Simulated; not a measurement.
# PtC (model cell, started as NiAs type): following an unstable mode, part 2 of 3

Aim: this structure of PtC (model cell, started as NiAs type) is to be tested for unstable modes, and one is followed downhill.

DFT PBEsol, scalar-relativistic, plane waves, PAW.

So far, highest frequency on the path or at a solved wavevector (cm⁻¹): step 2 (response at finite wavevector) 569. Also lowest frequency on the path (cm⁻¹): step 2 -342.

The structure was built from a prototype and need not be the compound's stable phase.

### 5. Energy along the mode, all amplitudes (two of the runs are shown above)

An imaginary frequency means negative curvature, so the energy should fall and then rise again as anharmonic terms take over.

This step gave:

| Quantity | Value |
| --- | --- |
| depth at the lowest point sampled | 0.685 meV/atom |
| largest atomic shift at that point | 0.08 Å |

Table of energy from the parent by largest atomic shift:

```csv
largest atomic shift (Å),energy from the parent (meV/atom)
0.0000,0
0.0400,-0.306
0.0800,-0.685
0.1400,0.314
0.2200,10.3
```

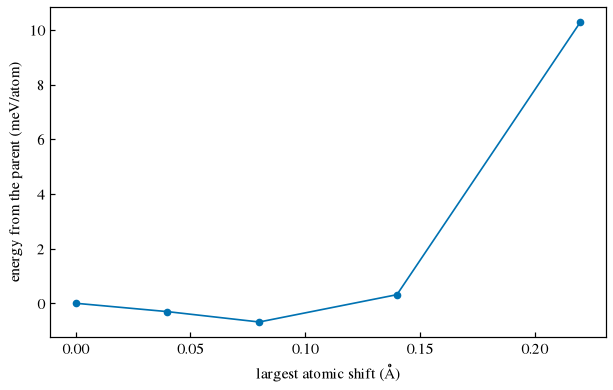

Energy from the parent, plotted against largest atomic shift.

Displacement at unit largest shift by atom:

```csv
atom,x (Å),y (Å),z (Å),size
Pt1,0.00,0.05,-0.25,0.26
Pt2,0.00,-0.05,0.25,0.26
Pt3,0.00,0.00,0.00,0.00
Pt4,0.00,-0.05,-0.25,0.26
Pt5,0.00,0.05,0.25,0.26
Pt6,0.00,0.00,0.00,0.00
C7,0.00,0.00,0.94,0.94
C8,0.00,0.00,-1.00,1.00
C9,0.00,0.00,0.06,0.06
C10,0.00,0.00,-0.06,0.06
C11,0.00,0.00,1.00,1.00
C12,0.00,0.00,-0.94,0.94
```

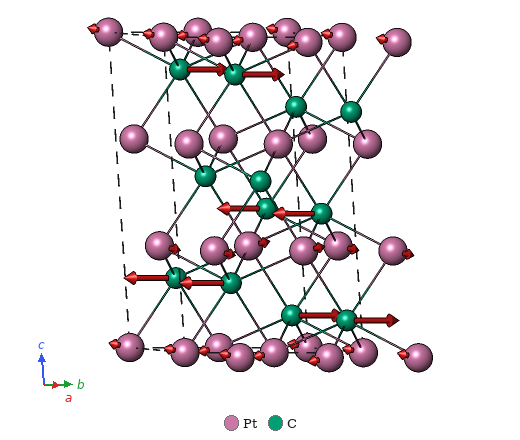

Displacement at unit largest shift as arrows, the longest 1 Å. Bonds to atoms that aren't drawn are left out. 2×1×1 cells are drawn. Some periodic images of atoms are drawn too.

The lowest of the steps tried is at 0.08 Å, 0.685 meV/atom below the parent; the bottom of the well need not coincide with a step.

### 6. Relaxation from the frozen mode

Starting from the lowest point found, all atoms and the cell are let go, so that strain and other modes of the same symmetry can join in.

input.yaml

```yaml
crystal:
  lattice:
    - [-3.1153338582, 3.085e-06, 0.0]
    - [0.0, 0.0, -5.186655658]
    - [1.5576589139, -8.0938763299, 0.0]
  atoms:
    - { symbol: Pt, position: [0.666426685, 1.0038719811, 0.33285337] }
    - { symbol: Pt, position: [0.0002399743, 0.9961281384, 0.0004799485] }
    - { symbol: Pt, position: [0.333333332, 1.000000021, 0.6666666641] }
    - { symbol: Pt, position: [0.6669066483, 0.5038719811, 0.3338132966] }
    - { symbol: Pt, position: [-0.0002399743, 0.4961281384, -0.0004799485] }
    - { symbol: Pt, position: [0.3333333346, 0.500000021, 0.6666666693] }
    - { symbol: C, position: [0.2222222222, 0.7354943205, 0.4444444444] }
    - { symbol: C, position: [0.5555555556, 0.7654237782, 0.1111111111] }
    - { symbol: C, position: [0.8888888889, 0.7490813751, 0.7777777778] }
    - { symbol: C, position: [0.7777777778, 0.2509184623, 0.5555555556] }
    - { symbol: C, position: [0.1111111111, 0.2345758027, 0.2222222222] }
    - { symbol: C, position: [0.4444444444, 0.2645057682, 0.8888888889] }
kpoints:
  mp_grid: { grid: [10, 6, 10] }
hamiltonian:
  xc: pbesol
scf:
  occupations: { method: methfessel_paxton, width: 0.15 }
output:
  forces: true
  stress: true
  eigenvalues: true
  write_density: true
  write_potential: true
  elf: true
  volumetric_format: npy
relax:
  adjacent_minimum: "off"
  f_tol: 0.002
  max_steps: 120
  cell: { stress_tol: 0.03 }
```

Launch:

```
$ dft run input.yaml --threads 4 --pin off --max-ram 7168MiB --backend cpu --events-out ev --progress --plain --runs-dir out
```

Numbers of over 12 decimals in the logs are rounded to 6 here.

What it wrote:

```text
[...]
Crystal: 12 atoms, lattice volume = 130.782 Å³
Basis set: ecut = 420 eV, 2567 PW (Γ), exchange–correlation on 48×72×120 points (8 copies of the dense FFT grid, shifted against one another)
Bands: 80, of which v1, the nominal top of the filled ones, is band 66 counted from 1 (65 counted from 0)
Symmetry: 4 space group operations
[...]
k-points: 172 of 600
[...]
SCF iter   1: F=—  HF=-75768.480947 eV  |F-HF|=—  |Δ(HF+E_count)|=         —  Δρ=9.19e-3  dr2=6.97e-2  ethr=1.77e-3  ⟨swp⟩=5.4  Hψ=48575  notcnv=0  defer=14
[...]
SCF iter   6: F=-75768.461723 eV  HF=-75768.461723 eV  |F-HF|=2.75e-8  |Δ(HF+E_count)|=   8.43e-7  S|Δr|=    0.00e0  Δρ=8.58e-6  dr2=9.34e-8  ethr=7.58e-11  ⟨swp⟩=11.6  Hψ=96057  notcnv=0
SCF 1 converged in 6 iterations: F = -75768.461723 eV  dr2 = 9.34e-8
[...]
relax step   1: F+E_penalty+E_count = -75768.46172255 eV  Δ(F+E_penalty+E_count) = +0.000e0 eV  max|allowed force component| = 1.568e-1 eV/Å  Δτ_max = 0.0000 Å  P = +0.440 GPa  Ω = 130.782 Å³  (6 SCF iters, dr2 threshold 1.00e-7 eV, accepted)
Crystal: 12 atoms, lattice volume = 131.138 Å³
[...]
SCF iter   5: F=-75768.470491 eV  HF=-75768.470491 eV  |F-HF|=7.22e-8  |Δ(HF+E_count)|=   1.77e-7  S|Δr|=    0.00e0  Δρ=5.66e-6  dr2=1.03e-7  ethr=7.44e-10  ⟨swp⟩=6.3  Hψ=88713  notcnv=0
SCF 2 converged in 5 iterations: F = -75768.470491 eV  dr2 = 1.03e-7
relax step   2: F+E_penalty+E_count = -75768.47049118 eV  Δ(F+E_penalty+E_count) = -8.769e-3 eV  max|allowed force component| = 1.619e-1 eV/Å  Δτ_max = 0.0150 Å  P = -0.140 GPa  Ω = 131.138 Å³  energy of the carried Pulay correction = -6.269e-4 eV  (5 SCF iters, dr2 threshold 1.20e-6 eV, accepted)
Crystal: 12 atoms, lattice volume = 131.137 Å³
Basis set: ecut = 420 eV, 2559 PW (Γ), exchange–correlation on 48×72×120 points (8 copies of the dense FFT grid, shifted against one another)
[...]
SCF iter   6: F=-75768.489459 eV  HF=-75768.489459 eV  |F-HF|=7.46e-8  |Δ(HF+E_count)|=   1.63e-7  S|Δr|=    0.00e0  Δρ=5.41e-6  dr2=9.68e-8  ethr=9.09e-10  ⟨swp⟩=8.2  Hψ=84240  notcnv=0
SCF 3 converged in 6 iterations: F = -75768.489459 eV  dr2 = 9.68e-8
relax step   3: F+E_penalty+E_count = -75768.48945852 eV  Δ(F+E_penalty+E_count) = -1.897e-2 eV  max|allowed force component| = 2.258e-1 eV/Å  Δτ_max = 0.0449 Å  P = +0.279 GPa  Ω = 131.137 Å³  energy of the carried Pulay correction = -6.255e-4 eV  (6 SCF iters, dr2 threshold 1.20e-6 eV, accepted)
[... from here on, the SCF cycles and remarks between the steps are left out ...]
relax step   4: F+E_penalty+E_count = -75768.55267194 eV  Δ(F+E_penalty+E_count) = -6.321e-2 eV  max|allowed force component| = 1.458e-1 eV/Å  Δτ_max = 0.1388 Å  P = +2.059 GPa  Ω = 131.645 Å³  energy of the carried Pulay correction = -1.516e-3 eV  (7 SCF iters, dr2 threshold 1.20e-6 eV, accepted)
relax step   5: F+E_penalty+E_count = -75768.55637821 eV  Δ(F+E_penalty+E_count) = -3.706e-3 eV  max|allowed force component| = 2.630e-1 eV/Å  Δτ_max = 0.0474 Å  P = +1.439 GPa  Ω = 132.077 Å³  energy of the carried Pulay correction = -2.273e-3 eV  (6 SCF iters, dr2 threshold 1.20e-6 eV, accepted)
relax step   6: F+E_penalty+E_count = -75768.57234181 eV  Δ(F+E_penalty+E_count) = -1.596e-2 eV  max|allowed force component| = 1.707e-1 eV/Å  Δτ_max = 0.0608 Å  P = -0.546 GPa  Ω = 133.519 Å³  energy of the carried Pulay correction = -4.776e-3 eV  (6 SCF iters, dr2 threshold 1.20e-6 eV, accepted)
relax step   7: F+E_penalty+E_count = -75768.58050240 eV  Δ(F+E_penalty+E_count) = -8.161e-3 eV  max|allowed force component| = 1.930e-1 eV/Å  Δτ_max = 0.0416 Å  P = -0.180 GPa  Ω = 132.774 Å³  energy of the carried Pulay correction = -3.485e-3 eV  (6 SCF iters, dr2 threshold 1.20e-6 eV, accepted)
relax step   8: F+E_penalty+E_count = -75768.58583802 eV  Δ(F+E_penalty+E_count) = -5.336e-3 eV  max|allowed force component| = 5.380e-2 eV/Å  Δτ_max = 0.0310 Å  P = +0.279 GPa  Ω = 132.934 Å³  energy of the carried Pulay correction = -3.764e-3 eV  (6 SCF iters, dr2 threshold 1.20e-6 eV, accepted)
relax step   9: F+E_penalty+E_count = -75768.58748370 eV  Δ(F+E_penalty+E_count) = -1.646e-3 eV  max|allowed force component| = 1.475e-2 eV/Å  Δτ_max = 0.0079 Å  P = -0.097 GPa  Ω = 133.181 Å³  energy of the carried Pulay correction = -4.191e-3 eV  (5 SCF iters, dr2 threshold 9.35e-7 eV, accepted)
relax step  10: F+E_penalty+E_count = -75768.59044502 eV  Δ(F+E_penalty+E_count) = -2.961e-3 eV  max|allowed force component| = 6.392e-2 eV/Å  Δτ_max = 0.0199 Å  P = +0.077 GPa  Ω = 133.407 Å³  energy of the carried Pulay correction = -4.583e-3 eV  (6 SCF iters, dr2 threshold 3.17e-7 eV, accepted)
relax step  11: F+E_penalty+E_count = -75768.64454131 eV  Δ(F+E_penalty+E_count) = -5.410e-2 eV  max|allowed force component| = 5.066e-1 eV/Å  Δτ_max = 0.1252 Å  P = +1.736 GPa  Ω = 135.496 Å³  energy of the carried Pulay correction = -8.165e-3 eV  (7 SCF iters, dr2 threshold 2.92e-7 eV, accepted)
relax step  12: F+E_penalty+E_count = -75768.52130815 eV  Δ(F+E_penalty+E_count) = +1.232e-1 eV  max|allowed force component| = 9.870e-1 eV/Å  Δτ_max = 0.0901 Å  P = +3.162 GPa  Ω = 137.588 Å³  energy of the carried Pulay correction = -1.170e-2 eV  (6 SCF iters, dr2 threshold 1.20e-6 eV, rejected (line search))
relax step  13: F+E_penalty+E_count = -75768.75491518 eV  Δ(F+E_penalty+E_count) = -1.104e-1 eV  max|allowed force component| = 4.932e-1 eV/Å  Δτ_max = 0.0740 Å  P = +0.297 GPa  Ω = 137.080 Å³  energy of the carried Pulay correction = -1.085e-2 eV  (10 SCF iters, accepted)
relax step  14: F+E_penalty+E_count = -75768.90388842 eV  Δ(F+E_penalty+E_count) = -1.490e-1 eV  max|allowed force component| = 4.950e-1 eV/Å  Δτ_max = 0.0789 Å  P = -0.331 GPa  Ω = 138.394 Å³  energy of the carried Pulay correction = -1.304e-2 eV  (6 SCF iters, dr2 threshold 1.20e-6 eV, accepted)
relax step  15: F+E_penalty+E_count = -75769.18061540 eV  Δ(F+E_penalty+E_count) = -2.767e-1 eV  max|allowed force component| = 6.216e-1 eV/Å  Δτ_max = 0.1500 Å  P = -0.842 GPa  Ω = 139.645 Å³  energy of the carried Pulay correction = -1.512e-2 eV  (7 SCF iters, dr2 threshold 1.20e-6 eV, accepted)
relax step  16: F+E_penalty+E_count = -75769.17722247 eV  Δ(F+E_penalty+E_count) = +3.393e-3 eV  max|allowed force component| = 1.052e0 eV/Å  Δτ_max = 0.1485 Å  P = -0.491 GPa  Ω = 138.977 Å³  energy of the carried Pulay correction = -1.401e-2 eV  (7 SCF iters, dr2 threshold 1.20e-6 eV, rejected (line search))
[...]
relax step  26: F+E_penalty+E_count = -75769.28830223 eV  Δ(F+E_penalty+E_count) = -1.390e-3 eV  max|allowed force component| = 2.807e-2 eV/Å  Δτ_max = 0.0268 Å  P = -0.223 GPa  Ω = 138.191 Å³  energy of the carried Pulay correction = -1.271e-2 eV  (10 SCF iters, accepted)
relax step  27: F+E_penalty+E_count = -75769.28865492 eV  Δ(F+E_penalty+E_count) = -3.527e-4 eV  max|allowed force component| = 1.322e-2 eV/Å  Δτ_max = 0.0060 Å  P = +0.060 GPa  Ω = 138.120 Å³  energy of the carried Pulay correction = -1.259e-2 eV  (5 SCF iters, dr2 threshold 1.98e-7 eV, accepted)
relax step  28: F+E_penalty+E_count = -75769.28857057 eV  Δ(F+E_penalty+E_count) = +8.436e-5 eV  max|allowed force component| = 6.104e-3 eV/Å  Δτ_max = 0.0020 Å  P = -0.021 GPa  Ω = 138.178 Å³  energy of the carried Pulay correction = -1.268e-2 eV  (5 SCF iters, dr2 threshold 1.63e-8 eV, accepted)
relax step  29: F+E_penalty+E_count = -75769.28860452 eV  Δ(F+E_penalty+E_count) = -3.396e-5 eV  max|allowed force component| = 9.529e-4 eV/Å  Δτ_max = 0.0007 Å  P = -0.004 GPa  Ω = 138.163 Å³  energy of the carried Pulay correction = -1.266e-2 eV  (4 SCF iters, dr2 threshold 6.45e-9 eV, accepted)
relax step  30: F+E_penalty+E_count = -75769.41053653 eV  Δ(F+E_penalty+E_count) = -1.219e-1 eV  max|allowed force component| = 2.176e-2 eV/Å  Δτ_max = 0.0000 Å  P = +1.090 GPa  Ω = 138.163 Å³  stress off target by 2.99e0 GPa  SCF on the basis re-selected at this cell (its energy is not comparable with the rows above)  (7 SCF iters)
relax step  31: F+E_penalty+E_count = -75769.43243513 eV  Δ(F+E_penalty+E_count) = -2.190e-2 eV  max|allowed force component| = 1.948e-1 eV/Å  Δτ_max = 0.0893 Å  P = +0.307 GPa  Ω = 137.968 Å³  energy of the carried Pulay correction = +1.763e-4 eV  (6 SCF iters, dr2 threshold 1.20e-6 eV, accepted)
relax step  32: F+E_penalty+E_count = -75769.43984407 eV  Δ(F+E_penalty+E_count) = -7.409e-3 eV  max|allowed force component| = 6.435e-2 eV/Å  Δτ_max = 0.0281 Å  P = -0.024 GPa  Ω = 138.159 Å³  energy of the carried Pulay correction = -1.531e-4 eV  (6 SCF iters, dr2 threshold 1.20e-6 eV, accepted)
relax step  33: F+E_penalty+E_count = -75769.44041863 eV  Δ(F+E_penalty+E_count) = -5.746e-4 eV  max|allowed force component| = 1.689e-2 eV/Å  Δτ_max = 0.0045 Å  P = -0.052 GPa  Ω = 138.187 Å³  energy of the carried Pulay correction = -2.114e-4 eV  (5 SCF iters, dr2 threshold 2.59e-7 eV, accepted)
relax step  34: F+E_penalty+E_count = -75769.44056383 eV  Δ(F+E_penalty+E_count) = -1.452e-4 eV  max|allowed force component| = 8.968e-3 eV/Å  Δτ_max = 0.0023 Å  P = +0.034 GPa  Ω = 138.154 Å³  energy of the carried Pulay correction = -1.582e-4 eV  (5 SCF iters, dr2 threshold 5.90e-8 eV, accepted)
relax step  35: F+E_penalty+E_count = -75769.44054001 eV  Δ(F+E_penalty+E_count) = +2.383e-5 eV  max|allowed force component| = 1.545e-3 eV/Å  Δτ_max = 0.0007 Å  P = -0.009 GPa  Ω = 138.175 Å³  energy of the carried Pulay correction = -1.935e-4 eV  (5 SCF iters, dr2 threshold 8.56e-9 eV, accepted)
relax step  36: F+E_penalty+E_count = -75769.44159698 eV  Δ(F+E_penalty+E_count) = -1.057e-3 eV  max|allowed force component| = 1.788e-3 eV/Å  Δτ_max = 0.0000 Å  P = -0.004 GPa  Ω = 138.175 Å³  stress off target by 5.18e-2 GPa  SCF on the basis re-selected at this cell (its energy is not comparable with the rows above)  (5 SCF iters)
relax step  37: F+E_penalty+E_count = -75769.44160329 eV  Δ(F+E_penalty+E_count) = -6.311e-6 eV  max|allowed force component| = 1.936e-2 eV/Å  Δτ_max = 0.0015 Å  P = +0.000 GPa  Ω = 138.159 Å³  energy of the carried Pulay correction = +2.070e-5 eV  (6 SCF iters, dr2 threshold 6.71e-9 eV, rejected (line search))
relax step  38: F+E_penalty+E_count = -75769.44162771 eV  Δ(F+E_penalty+E_count) = -3.073e-5 eV  max|allowed force component| = 1.611e-3 eV/Å  Δτ_max = 0.0006 Å  P = +0.004 GPa  Ω = 138.167 Å³  energy of the carried Pulay correction = +1.118e-5 eV  (7 SCF iters, accepted)
[...]
SCF iter   4: F=-75769.441609 eV  HF=-75769.441609 eV  |F-HF|=0.00e0  |Δ(HF+E_count)|=  3.93e-10  S|Δr|=    0.00e0  Δρ=5.39e-8  dr2=2.96e-12  ethr=1.00e-12  ⟨swp⟩=5.4  Hψ=60508  notcnv=0
SCF 39 converged in 4 iterations: F = -75769.441609 eV  dr2 = 2.96e-12
relax step  39: F+E_penalty+E_count = -75769.44160898 eV  Δ(F+E_penalty+E_count) = +1.873e-5 eV  max|allowed force component| = 1.603e-3 eV/Å  Δτ_max = 0.0000 Å  P = +0.004 GPa  Ω = 138.167 Å³  stress off target by 2.25e-2 GPa  SCF on the basis re-selected at this cell (its energy is not comparable with the rows above)  (4 SCF iters)
basis re-selected at this cell: Δ(F+E_penalty+E_count) = +1.873e-5 eV, ΔP = +0.000 GPa vs the last step (what re-selecting the basis moved, of the pressure what is left beyond the Pulay correction that the steps carried, after the strain that the cell walked since its last selection, with what the two solves' SCF thresholds leave and, on support functions, any second-order correction that the steps lacked; it is no m [...]
SCF converged after 4 iterations
[...]
Free energy (F): -75769.441609 eV
[...]
Internal energy: -75769.447857 eV  (E = F + TS)
E sigma→0 (E₀):  -75769.443171 eV
Entropy (-TS):   0.006248 eV (0.521 meV/atom)
Fermi energy:    18.691281 eV
[...]
--- Forces (eV/Å), atoms counted from 1 ---
  atom   1  Pt    -0.00000000    -0.00016700     0.00160319
  atom   2  Pt     0.00000000     0.00016700    -0.00160319
  atom   3  Pt     0.00000000     0.00000000     0.00000000
  atom   4  Pt    -0.00000000    -0.00019241     0.00045006
  atom   5  Pt     0.00000000     0.00019241    -0.00045006
  atom   6  Pt     0.00000000     0.00000000     0.00000000
  atom   7  C     -0.00000000    -0.00054195     0.00059481
  atom   8  C      0.00000000     0.00052942     0.00071526
  atom   9  C     -0.00000000    -0.00064870    -0.00024342
  atom  10  C      0.00000000     0.00064870     0.00024342
  atom  11  C     -0.00000000    -0.00052942    -0.00071526
  atom  12  C      0.00000000     0.00054195    -0.00059481
  max |Σ_I F_I| component: 3.25e-19 eV/Å
--- Stress (GPa, compression-positive) ---
       -0.005372       0.000000      -0.000000
        0.000000       0.020954      -0.006258
       -0.000000      -0.006258      -0.002144
  P = ⅓ Tr σ = 0.0045 GPa (0.045 kbar)
--- Band table (eV; the first three rows and the last of 172) ---
  k-point 0: bands = [... 62 lower, 17.5730, 18.0492, 18.7533, 18.9073, 18.9513, 19.0980, 19.3620, 19.6026, ... 10 higher]
  k-point 1: bands = [... 62 lower, 17.5128, 18.1015, 18.6520, 18.9253, 18.9422, 19.0972, 19.4091, 19.6733, ... 10 higher]
  k-point 2: bands = [... 62 lower, 17.5777, 18.2306, 18.4313, 18.9206, 18.9701, 19.0955, 19.5350, 19.8050, ... 10 higher]
  k-point 171: bands = [... 62 lower, 17.6083, 17.6527, 17.7361, 17.8816, 18.1431, 18.3622, 19.5714, 19.6719, ... 10 higher]
--- Relaxed structure (36 steps of the walk, 32 accepted, 3 SCFs on fresh bases) ---
  F+E_penalty+E_count = -75769.44160898 eV   max|allowed force component| = 1.603e-3 eV/Å   (the final SCF, on the basis selected at the relaxed cell)
  cell:  # Å, volume = 138.1671 Å³
    - [-3.004709, 2.9754772901139184e-6, 5.982133132292054e-17]
    - [6.750561297563641e-7, 0.681688, -5.419806]
    - [1.502346, -8.618150, 1.063787]
  atoms:
    - { symbol: Pt, position: [0.660291, 1.084357, 0.320582] }
    - { symbol: Pt, position: [0.0063758, 0.915643, 0.012752] }
    - { symbol: Pt, position: [0.333333, 1.0, 0.666667] }
    - { symbol: Pt, position: [0.657756, 0.579424, 0.315512] }
    - { symbol: Pt, position: [0.00891089, 0.420576, 0.017822] }
    - { symbol: Pt, position: [0.333333, 0.5, 0.666667] }
    - { symbol: C, position: [0.237238, 0.678287, 0.474476] }
    - { symbol: C, position: [0.560323, 0.757692, 0.120646] }
    - { symbol: C, position: [0.886107, 0.792250, 0.772215] }
    - { symbol: C, position: [0.780559, 0.207750, 0.561119] }
    - { symbol: C, position: [0.106344, 0.242308, 0.212688] }
    - { symbol: C, position: [0.429429, 0.321713, 0.858857] }
```

Run time: 11 min. Hardware: 4 threads of Intel Xeon 6975P-C (Granite Rapids), shared host; peak memory 1.5 GiB.

(Part 2 of 3 ends here.)

[Logs are printed without paths, hosts, clocks, repeated set-up lines and the standing remarks that a program may print on its own settings, such as how far it seeks lower states.]

[Hosts, paths, dates, database ids (printed as entryN), source tags and the programs' standing remarks are cut or masked in the printed files.]
